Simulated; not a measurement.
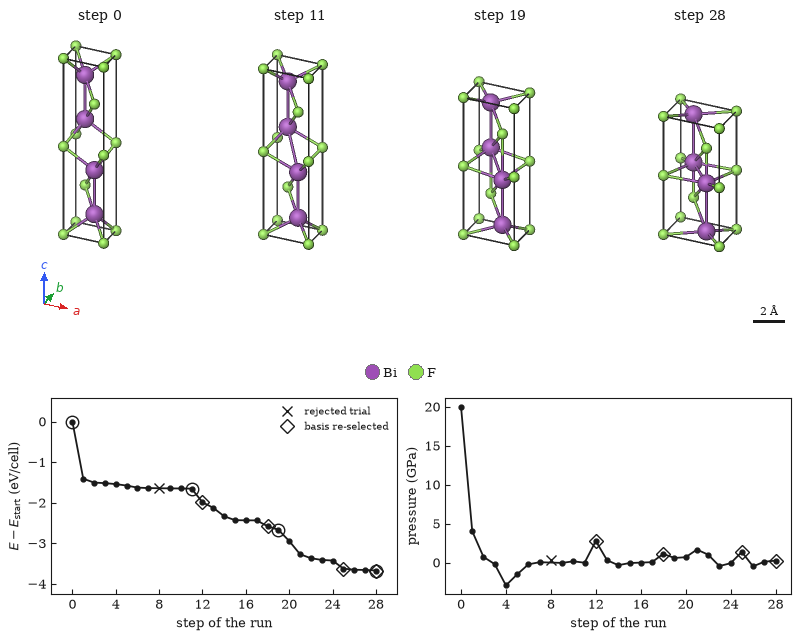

Frames of a relaxation of a crystal of BiF (a generated structure, set up in P6_3/mmc) (coarse preliminary run), marked on the history of the run. Style: ball-and-stick. Shown: the cell of the calculation, slightly off an axis.

Computed with DFT PBE, scalar-relativistic, plane waves, PAW. Set-up: plane-wave cutoff 420 eV; k-point mesh 6 × 6 × 2; occupations gaussian; smearing width 0.1 eV; no spin polarisation; cell and atoms relaxed; force threshold 0.04 eV/Å; at most 70 steps.

Q: What happens along the run?

A: The energy falls by 3.669 eV per cell of the calculation in 23 accepted moves (28 points after the start). Largest force component: 0.8 eV/Å at the start, 0.033 eV/Å at the end. The pressure goes from 20.01 to 0.25 GPa. The line search rejected the trial step at point 8 of the run, counted from 0. At 4 points the geometry stayed and the basis and grid were re-selected for the new cell (energy shift of 0.336 eV per cell of the calculation at most each time). The largest moves relative to the cell, 0.64 Å, are those of Bi atoms. F stays in place. The drawn cell changes as follows: a = b 3.658 → 5.081 Å (+38.9 %), c 12.054 → 8.086 Å (−32.9 %); the volume changes by +29.4 %. Among the contacts that change: Bi–F 4.520 → 2.394 Å, Bi–F 2.594 → 3.365 Å, Bi–Bi 3.680 → 3.027 Å, Bi–F 2.594 → 2.957 Å. New near contacts form: Bi–F (4.52 → 2.39 Å). The space group stays P6_3/mmc (No. 194). Energy changes below include the shifts from bases selected anew. From step 0 to 11: Bi atoms move most (0.14 Å), volume +18.4 %, energy −1.652 eV per cell of the calculation. From step 11 to 19: Bi atoms move most (0.25 Å), volume +4.3 %, energy −1.014 eV per cell of the calculation. From step 19 to 28: Bi atoms move most (0.32 Å), volume +4.8 %, energy −1.003 eV per cell of the calculation.

```
step  E − E(0), meV/atom  largest force component, eV/Å  pressure, GPa  volume, Å³/atom                      note
   0                0.00                         0.8050          20.01           17.461                          
   1             -176.00                         0.2669           4.02           19.872                          
   2             -187.90                         0.1446           0.74           20.601                          
   3             -189.60                         0.0822          -0.20           20.850                          
   4             -192.57                         0.0526          -2.92           21.587                          
   5             -197.09                         0.0344          -1.51           21.215                          
   6             -203.37                         0.0530          -0.22           20.849                          
   7             -204.80                         0.0314           0.05           20.743                          
   8             -204.12                         0.1770           0.37           20.531                  rejected
   9             -205.77                         0.0483          -0.04           20.723                          
  10             -206.07                         0.0733           0.17           20.611                          
  11             -206.54                         0.0034          -0.02           20.680                          
  12             -248.48                         0.0056           2.78           20.680  same geometry, new basis
  13             -265.67                         0.2411           0.31           21.522                          
  14             -291.63                         0.4640          -0.33           21.691                          
  15             -303.63                         0.0475          -0.06           21.494                          
  16             -304.12                         0.1017           0.00           21.396                          
  17             -304.34                         0.0223           0.06           21.395                          
  18             -322.28                         0.0189           1.11           21.395  same geometry, new basis
  19             -333.28                         0.1595           0.60           21.566                          
  20             -367.72                         0.6416           0.69           21.414                          
  21             -408.50                         0.6731           1.67           21.151                          
  22             -420.84                         0.2814           1.02           21.769                          
  23             -426.10                         0.0677          -0.45           22.162                          
  24             -427.92                         0.0247          -0.08           21.961                          
  25             -452.86                         0.0261           1.37           21.961  same geometry, new basis
  26             -456.42                         0.0662          -0.48           22.753                          
  27             -456.96                         0.0329           0.12           22.594                          
  28             -458.69                         0.0328           0.25           22.594  same geometry, new basis
```

Time and hardware: the PBE cell relaxation behind this (8 atoms in its input) needed 10 min (wall time) on one thread of Intel Xeon at 2.5 GHz (Skylake/Cascade Lake), with a peak memory of 0.51 GiB. The command was `dft run input.yaml --threads 1 --pin off --max-ram 2560MiB --backend cpu --events-out ev --progress --plain --runs-dir out`. The host was shared with other jobs. The program was a development build.
